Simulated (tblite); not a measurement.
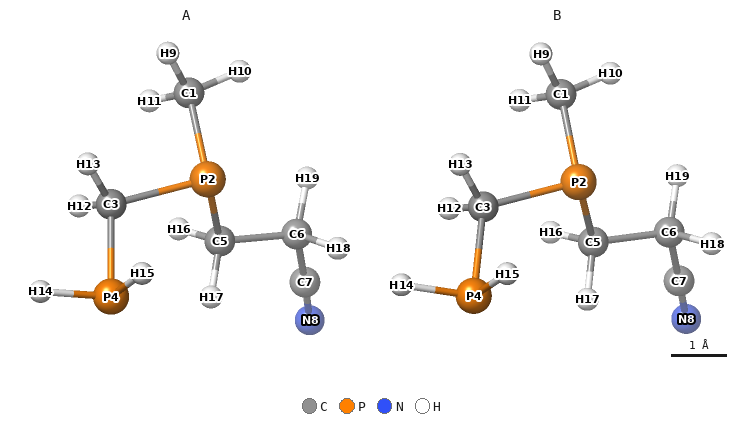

Two geometries of C5H11NP2, drawn at one scale. One is the start of a relaxation, the other its converged end. A ball-and-stick model, seen from a free direction.

Level of theory: GFN2-xTB geometry optimisation, gas phase (tblite 0.8.0). 

Which one is relaxed?

Answer. Structure A is the relaxed one. The largest move after the best rigid fit is that of H14, 0.24 Å. Largest moves by element: H 0.24 Å, P 0.21 Å, N 0.15 Å, C 0.10 Å. Among the contacts that change: C6–C7 1.474 → 1.440 Å, C7–N8 1.169 → 1.143 Å, P4–H14 1.413 → 1.394 Å, P2–C3 1.848 → 1.861 Å. Bond angles that change, for instance: P2–C3–P4 114.2° → 107.9°, P4–C3–H13 106.9° → 110.5°, H14–P4–H15 95.6° → 92.3°. The energy falls by 0.144 eV in 70 geometry steps.

The GFN2-xTB geometry optimisation behind this (19 atoms in its input) took 0.49 s of wall time on one thread of Arm Neoverse V2, with a peak memory of 0.18 GiB. The host was shared with other jobs, which can slow a run.
